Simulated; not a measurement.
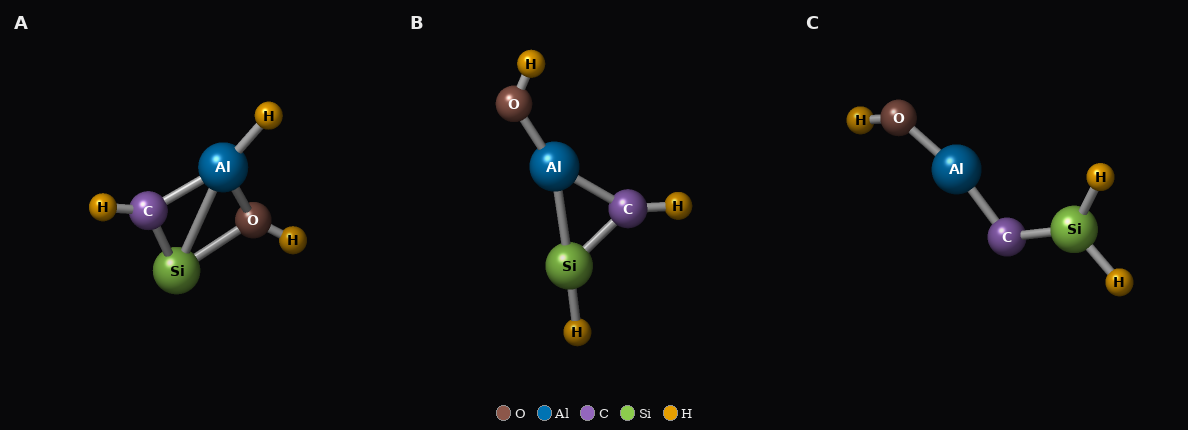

3 stationary structures of one formula. Geometries: PBE0-D4/def2-TZVP. Electronic energies: RHF-CCSD(T) (frozen core)/def2-TZVPP, without zero-point energy. No frequency run is at hand to confirm each as a minimum. Each is one conformer, not always the lowest.

> Which structure is the most stable?

A is lowest (C1); B lies 12.3 kcal/mol above it (Cs), C lies 40.5 kcal/mol above it (Cs).

Run times: 3 timed runs behind this (CCSD(T)/def2-TZVPP; inputs of 7 atoms) took 28 to 37 s of wall time each, on 2 threads of Arm Neoverse V1 or Arm Neoverse V2. The hosts were shared with other jobs. The program was a development build.
